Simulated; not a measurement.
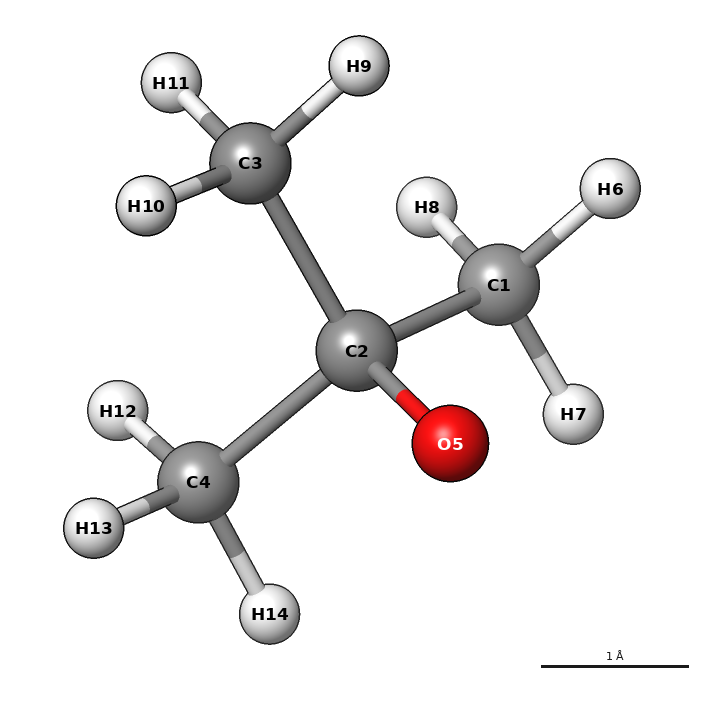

Atoms carry their numbers in the input. State: charge −1, singlet. The computed structure is the end point of a PBE0-D4/def2-TZVPD optimisation.

What are the angles C1–C2–C3, C1–C2–O5, C2–C1–H8, C2–C1–H6?

```csv
angle,degrees
C1–C2–C3,106.9
C1–C2–O5,111.9
C2–C1–H8,114.0
C2–C1–H6,108.6
```

Run time: a run of the PBE0-D4/def2-TZVPD relaxation behind this (14 atoms in its input) took 31 s of wall time on 4 threads of Arm Neoverse V1. The host was shared with other jobs. The program was a development build.
